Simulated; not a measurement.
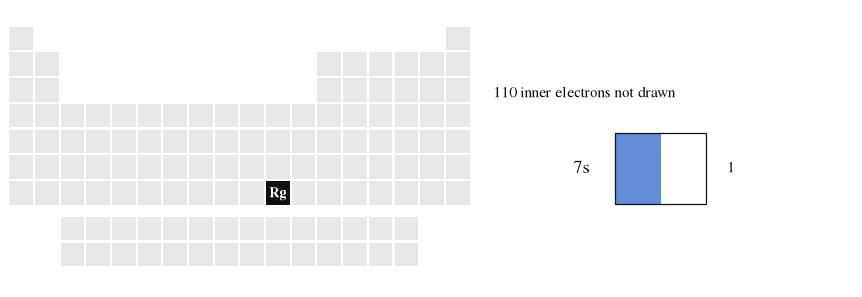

Figure 1. Left, the place of roentgenium in the periodic table; right, the outer shells as the input fills them: a box for each of the 2l + 1 orbitals, shaded by the share of the shell that is filled, with the electron count at the right.

Run report: Rg, atomic calculation

- system: a free Rg atom in the configuration [Rn] 5f14 6d10 7s1.
- method: Dirac Kohn-Sham, BLYP, spin-unpolarised, spherical densities, point nucleus (the in-house radial solver)

**Input**
```
Z 111
configuration [Rn] 5f14 6d10 7s1
relativity Dirac
functional b88,lyp
spin unpolarised
j_filling energy
nucleus point
c 137.035999084
mesh_step 0.012
max_iterations 57
```

Energies in input and log are in hartree, lengths in bohr.

The run was one of a batch that the task file lists, launched with:
```bash
python <driver script> task.json out
```

**Log**
```
1s1/2   1   2.0000       -6915.32724405
2s1/2   1   2.0000       -1398.91845474
2p1/2   1   2.0000       -1354.11401711
2p3/2   1   4.0000        -973.44759549
3s1/2   1   2.0000        -373.21535799
3p1/2   1   2.0000        -353.46613198
3p3/2   1   4.0000        -261.57730432
3d3/2   1   4.0000        -233.91762295
3d5/2   1   6.0000        -218.14202222
4s1/2   1   2.0000        -105.73142946
4p1/2   1   2.0000         -96.50176328
4p3/2   1   4.0000         -70.43181000
4d3/2   1   4.0000         -57.02797494
4d5/2   1   6.0000         -52.80659200
4f5/2   1   6.0000         -35.20241264
4f7/2   1   8.0000         -33.96586823
5s1/2   1   2.0000         -26.95138761
5p1/2   1   2.0000         -22.93818714
5p3/2   1   4.0000         -15.53707950
5d3/2   1   4.0000          -9.96530810
5d5/2   1   6.0000          -8.91998088
5f5/2   1   6.0000          -2.39506990
5f7/2   1   8.0000          -2.18127086
6s1/2   1   2.0000          -4.63822547
6p1/2   1   2.0000          -3.24267409
6p3/2   1   4.0000          -1.76311651
6d3/2   1   4.0000          -0.29458895
6d5/2   1   6.0000          -0.19481760
7s1/2   1   1.0000          -0.31171469
Etot -46348.43707773429
Ekin 67050.2268503953
Encl -129262.96425454368
Eh 16559.463549365413
Exc -695.163222951318
err 1.7929249313159504e-09
it 15
```

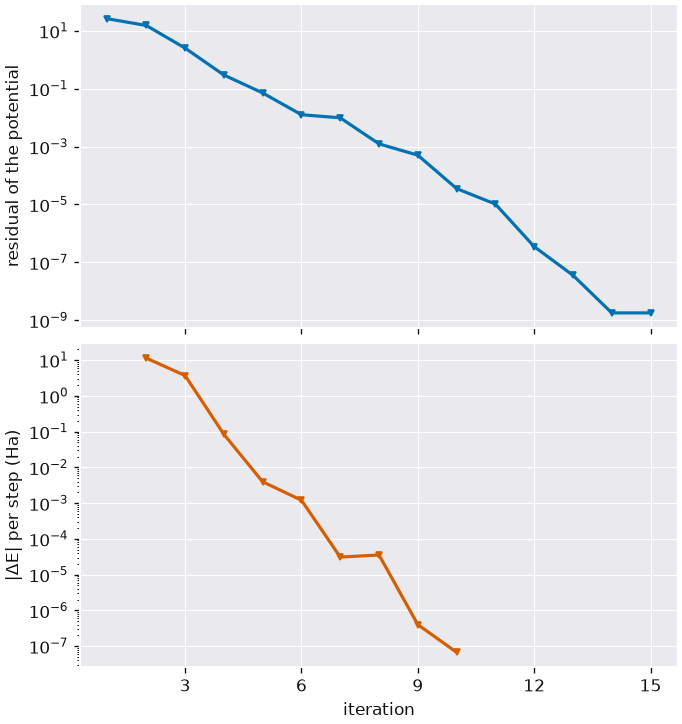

Figure 2. Convergence: residual of the potential and change of the energy from step to step (the smallest changes aren't drawn) against the iteration. The residual falls almost steadily, with no more than small rises or pauses. It goes from 26 to 1.8×10⁻⁹ in 15 steps.

**Outcome**

| quantity | value |
| --- | --- |
| outcome | converged |
| total energy | −46348.4371 hartree |
| kinetic energy | 67050.2269 hartree |
| electron–nucleus energy | −129262.9643 hartree |
| Hartree energy | 16559.4635 hartree |
| exchange–correlation energy | −695.163223 hartree |
| radius at density 0.001 e/bohr³ | 4.40 bohr |
| SCF iterations | 15 |
| hardware | 1 thread of Arm Neoverse N1, 77 GiB of memory available, shared host |

**What is odd here**

A numerical setting was moved from its usual value: mesh step h = 0.012. The program ran to the end, and its total energy equals that of the same run with the usual input (−46348.43708 hartree) within 10⁻⁵ hartree, so the oddity leaves no trace in it.

Time and hardware: of two timed runs behind this, the shorter took 0.21 s of wall time and the longer 0.31 s, on one thread of Arm Neoverse N1. The machines were shared with other jobs, which can slow a run.
